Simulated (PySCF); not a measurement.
# C$_{4}$H$_{12}$NPSi$_{2}$ (SMILES NCC[SiH2]C#C[SiH2]P): what the fields show

Input file:

```
{"job": {"kind": "nmr", "xc": "PBE0", "basis": "pcSseg-1"}, "charge": 0, "multiplicity": 1}
N     -4.374087     0.324597    -0.213788
C     -3.260277    -0.605632    -0.247315
C     -1.878796     0.050657    -0.340597
Si    -0.452545    -1.208822    -0.352062
C      1.123240    -0.233523    -0.409850
C      2.128293     0.443536    -0.444575
Si     3.713939     1.399595    -0.456780
P      5.445506     0.140971     0.224667
H     -4.289082     0.943416     0.586646
H     -4.373920     0.903637    -1.047773
H     -3.320418    -1.215016     0.659070
H     -3.414932    -1.265208    -1.105827
H     -1.839472     0.664093    -1.245359
H     -1.756909     0.736659     0.502578
H     -0.459329    -2.010046     0.878255
H     -0.521462    -2.063096    -1.543470
H      3.996440     1.840231    -1.826917
H      3.594169     2.527577     0.473148
H      4.774715    -0.438004     1.286818
H      5.159777    -0.924946    -0.608993
```

Run with:

```sh
OMP_NUM_THREADS=1 python probes_run.py task.json out
```

Geometry: GFN2-xTB.

Level of theory: PySCF, PBE0/pcSseg-1, SCF density, gas phase, non-relativistic.

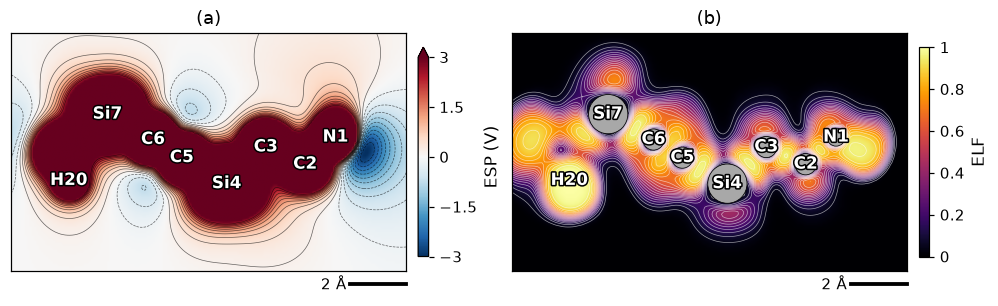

Figure 1. (a) molecular electrostatic potential; (b) ELF on the plane of atoms C3, Si4 and C5. Grey discs cover the atomic cores in the ELF map.

**What do the fields say about this system?**

- The plane passes through N, C, Si and H nuclei.
- C–C (1.21 Å): the ELF peaks at about 0.85 between the atoms: a short, multiple covalent bond.
- C–N (1.45 Å): the ELF peaks at about 0.95 between the atoms; a covalent bond.
- C–Si (1.85 Å): the ELF peaks at about 0.95 between the atoms; localised, covalent bonding.
- C–Si (1.90 Å): the ELF peaks at about 0.95 between the atoms; localised, covalent bonding.
- The ELF also peaks beside N1 and P8, away from the bonds: lone-pair regions.
- In this plane, outside the dense part of the molecule, the potential is most negative (−3.0 V) near N1.

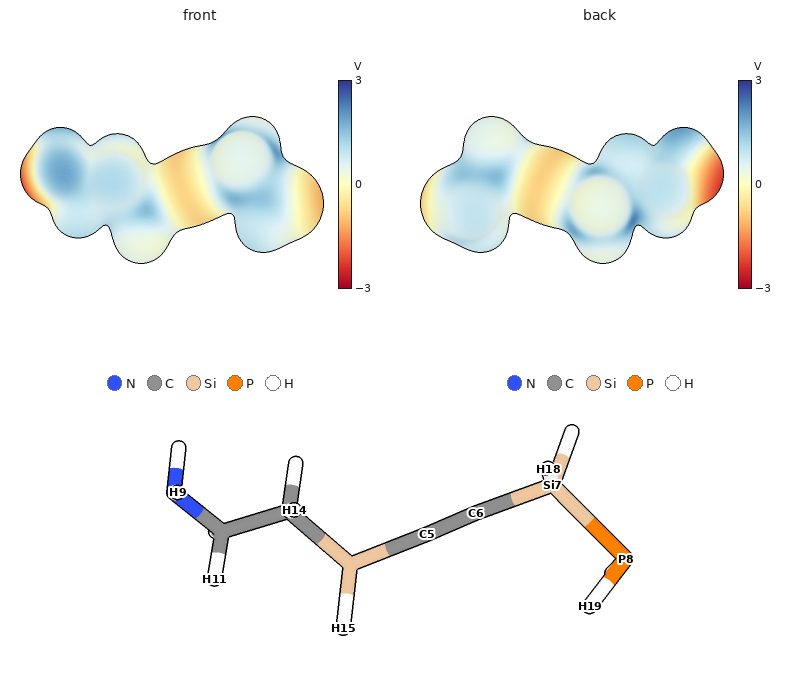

Figure 2. The molecular electrostatic potential painted on the density surface at 0.004 e/bohr³, seen from the front and from behind; the colour scale runs from red (negative) to blue (positive). The bare structure is drawn below in the same view.

**Describe the electrostatic potential map.**

The most negative region (about −2.2 V, or −51 kcal/mol for a unit charge) lies over N1, the most positive (about +2.0 V, or +46 kcal/mol for a unit charge) over Si4 and Si7. N1 is a likely acceptor of a hydrogen bond.

Time and hardware: the PBE0/pcSseg-1 NMR shielding run behind this (20 atoms in its input) took 52 s (wall time) on one thread of Arm Neoverse V1, with a peak memory of 0.93 GiB. The host was shared with other jobs, which can slow a run.
